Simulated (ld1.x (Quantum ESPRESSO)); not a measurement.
# Germanium: generating and testing an ultrasoft potential

Do these settings give a usable potential? It is generated, then checked for transferability, scattering, ghosts and hardness.

The numbers are computed with ld1.x (Quantum ESPRESSO) 7.5 (PBE, scalar-relativistic, spin-unpolarised reference atom).

## 1. Starting point

The settings as typed:

- element: germanium (Ge, Z = 32)
- type: ultrasoft
- frozen core: [Ne] 3s2
- valence charge: 20
- reference configuration: 3p6 3d10 4s2 4p1.5 (charge +0.5)
- partial waves: 4s (bound): rcut 1.55, rcutus 1.90 bohr; 4s channel at 1.25 Ry: rcut 1.55, rcutus 1.90 bohr; 3p (bound): rcut 0.95, rcutus 1.10 bohr; 4p (bound): rcut 0.95, rcutus 1.10 bohr; 3d (bound): rcut 0.65, rcutus 0.70 bohr; 3d channel at 2.7 Ry: rcut 0.65, rcutus 0.70 bohr
- local potential: all-electron potential smoothed inside 1.15 bohr (lloc = -1)
- core correction: a·sin(br)/r model core inside 0.55 bohr
- augmentation charge: PSQ, inside the norm-conserving radii

An earlier all-electron run gives the scale for the radii.

All-electron outer shells of the reference configuration (PBE, scalar-relativistic, ld1.x):

| shell | level (eV) | outermost node (bohr) | outermost maximum (bohr) |
| --- | --- | --- | --- |
| 2p | -1202.96 | – | 0.14 |
| 3s | -172.73 | 0.26 | 0.54 |
| 3p | -119.86 | 0.23 | 0.54 |
| 3d | -33.54 | – | 0.50 |
| 4s | -15.60 | 0.77 | 1.73 |
| 4p | -7.38 | 0.82 | 2.14 |

## 2. Generation

Contents of Ge.in:

```
 &input
   title='Ge', zed=32., rel=1, dft='PBE', iswitch=3,
   config='[Ar] 3d10 4s2 4p1.5',
   nld=3, rlderiv=2.05, eminld=-11.0, emaxld=5.0, deld=0.04
 /
 &inputp
   pseudotype=3, tm=.true., lloc=-1, rcloc=1.15,
   nlcc=.true., rcore=0.55,
   which_augfun='PSQ', rmatch_augfun_nc=.true.,
   file_pseudopw='Ge.UPF', file_wfcaegen='ae.wfc', file_wfcncgen='nc.wfc', file_beta='beta', file_chi='chi', file_wfcusgen='us.wfc'
 /
6
4S  1  0   2.00   0.00  1.55  1.90  0.0
4S  1  0   0.00   1.25  1.55  1.90  0.0
3P  2  1   6.00   0.00  0.95  1.10  0.0
4P  3  1   1.50   0.00  0.95  1.10  0.0
3D  3  2  10.00   0.00  0.65  0.70  0.0
3D  3  2   0.00   2.70  0.65  0.70  0.0
 &test
   configts(1)='3p6 3d10 4s2 4p1.5'
 /
```

Run with:

```
$ ld1.x < Ge.in > Ge.out
```

Output in Ge.out (without the banner and most projector matrices):

```text
     Program LD1 v.7.5
     --------------------------- All-electron run ----------------------------

     Ge
     scalar relativistic calculation

     atomic number is 32.00
     dft =PBE   lsd =0 sic =0 latt =0  beta=0.20 tr2=1.0E-14
     Exchange-correlation= PBE
                           (   1   4   3   4   0   0   0)
     mesh =1207 r(mesh) = 100.41023 a.u. xmin = -7.00 dx = 0.01250
     1 Ry =  13.60569312 eV, c = 137.03599908

     n l     nl                  e(Ry)          e(Ha)          e(eV)
     1 0     1S 1( 2.00)      -805.9451      -402.9725    -10965.4414
     2 0     2S 1( 2.00)      -101.1367       -50.5683     -1376.0348
     2 1     2P 1( 6.00)       -88.4156       -44.2078     -1202.9555
     3 0     3S 1( 2.00)       -12.6952        -6.3476      -172.7273
     3 1     3P 1( 6.00)        -8.8094        -4.4047      -119.8574
     3 2     3D 1(10.00)        -2.4653        -1.2326       -33.5417
     4 0     4S 1( 2.00)        -1.1465        -0.5733       -15.5994
     4 1     4P 1( 1.50)        -0.5427        -0.2713        -7.3835

     final scf error:  3.2E-15 reached in  36 iterations

     Etot =   -4197.464058 Ry,   -2098.732029 Ha,  -57109.407861 eV

     Ekin =    4273.510141 Ry,    2136.755071 Ha,   58144.067539 eV
     Encl =  -10106.701688 Ry,   -5053.350844 Ha, -137508.681654 eV
     Eh   =    1794.518488 Ry,     897.259244 Ha,   24415.667849 eV
     Exc  =    -158.790998 Ry,     -79.395499 Ha,   -2160.461596 eV

     normalization and overlap integrals

     s(1S/1S) =  1.000000  <r> =   0.0470  <r2> =    0.0030  r(max) =   0.0309
     s(2S/2S) =  1.000000  <r> =   0.2100  <r2> =    0.0520  r(max) =   0.1754
     s(2P/2P) =  1.000000  <r> =   0.1837  <r2> =    0.0414  r(max) =   0.1418
     s(3S/3S) =  1.000000  <r> =   0.6242  <r2> =    0.4495  r(max) =   0.5402
     s(3P/3P) =  1.000000  <r> =   0.6470  <r2> =    0.4929  r(max) =   0.5402
     s(3D/3D) =  1.000000  <r> =   0.7359  <r2> =    0.6951  r(max) =   0.5012
     s(4S/4S) =  1.000000  <r> =   2.0743  <r2> =    4.9550  r(max) =   1.7277
     s(4P/4P) =  1.000000  <r> =   2.7035  <r2> =    8.5914  r(max) =   2.1367

     ------------------------ End of All-electron run ------------------------

     --------------------- Generating US pseudopotential ---------------------

      Generating local potential from pseudized AE potential:
      Matching radius rcloc =   1.1500

      Local pseudo, rcloc= 1.144 Estimated cut-off energy=    18.67 Ry

      Computing core charge for nlcc:

       r > 0.55 : true rho core
       r < 0.55 : rho core = a sin(br)/r    a=   9.73  b=   4.02

      Integrated core pseudo-charge :   2.50
      Wfc-us  4S rcutus= 1.886  Estimated cut-off energy=    12.86 Ry
      Wfc-us  4S rcutus= 1.886  Estimated cut-off energy=    18.42 Ry
      Wfc-us  3P rcutus= 1.088  Estimated cut-off energy=    71.56 Ry
      Wfc-us  4P rcutus= 1.088  Estimated cut-off energy=   134.66 Ry
      Wfc-us  3D rcutus= 0.694  Estimated cut-off energy=   235.66 Ry
      Wfc-us  3D rcutus= 0.694  Estimated cut-off energy=   259.06 Ry

     Q pseudized with Bessel functions
     Expected ecutrho=    1015.4881 due to l1=  2   l2=  2

     ------------------- End of pseudopotential generation -------------------

     [... the all-electron block is printed once more ...]


     Computing logarithmic derivative in   2.04528
     Computing logarithmic derivative in   2.04528
     Computing the partial wave expansion
     R is outside the sphere for l=    0 j= 0.00
     R is outside the sphere for l=    0 j= 0.00
     R is outside the sphere for l=    1 j= 0.00
     R is outside the sphere for l=    1 j= 0.00
     R is outside the sphere for l=    2 j= 0.00
     R is outside the sphere for l=    2 j= 0.00

     ---------------------- Testing the pseudopotential ----------------------

     Ge
     scalar relativistic calculation

     atomic number is 32.00   valence charge is 20.00
     dft =PBE   lsd =0 sic =0 latt =0  beta=0.20 tr2=1.0E-14
     mesh =1207 r(mesh) = 100.41023 xmin = -7.00 dx = 0.01250

     n l     nl             e AE (Ry)        e PS (Ry)    De AE-PS (Ry)
     2 1     3P   1( 6.00)       -8.80936       -8.80928       -0.00008
     3 2     3D   1(10.00)       -2.46527       -2.46522       -0.00004
     1 0     4S   1( 2.00)       -1.14653       -1.14652       -0.00001
     3 1     4P   1( 1.50)       -0.54268       -0.54265       -0.00003

     eps = 3.3E-15  iter =  6

     Etot =   -4197.464058 Ry,   -2098.732029 Ha,  -57109.407861 eV
     Etotps =  -462.959674 Ry,    -231.479837 Ha,   -6298.887246 eV

     Ekin =     253.142911 Ry,     126.571456 Ha,    3444.184766 eV
     Encl =    -966.112404 Ry,    -483.056202 Ha,  -13144.628892 eV
     Ehrt =     388.234074 Ry,     194.117037 Ha,    5282.193677 eV
     Ecxc =     -50.317586 Ry,     -25.158793 Ha,    -684.605629 eV
     (Ecc =      -4.225494 Ry,      -2.112747 Ha,     -57.490770 eV)
     Epseu=     -87.906669 Ry,     -43.953335 Ha,   -1196.031168 eV

     ---------------------- End of pseudopotential test ----------------------
```

It took 1.6 s on 1 thread of Neoverse-V2, shared host. (Generation and the later configuration tests together.)

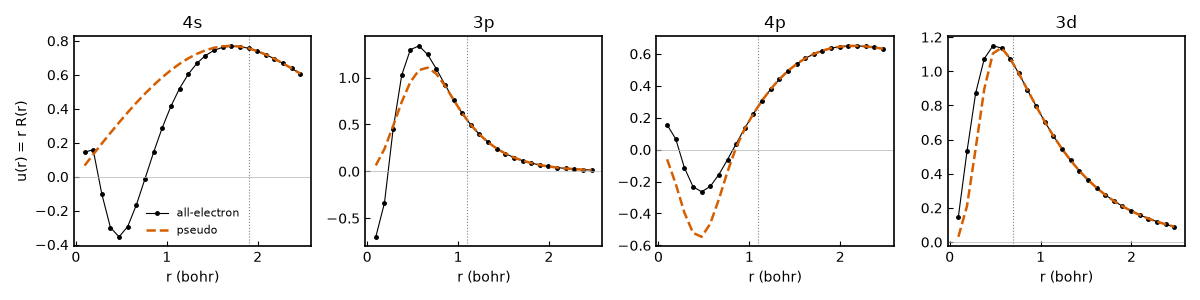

Bound waves of the atom and their pseudo partners (4s, 3p, 4p, 3d), with the matching radii dotted. The curves join 26 sampled radii, too few to resolve the innermost nodes.

(Part 1 of 2 ends here.)
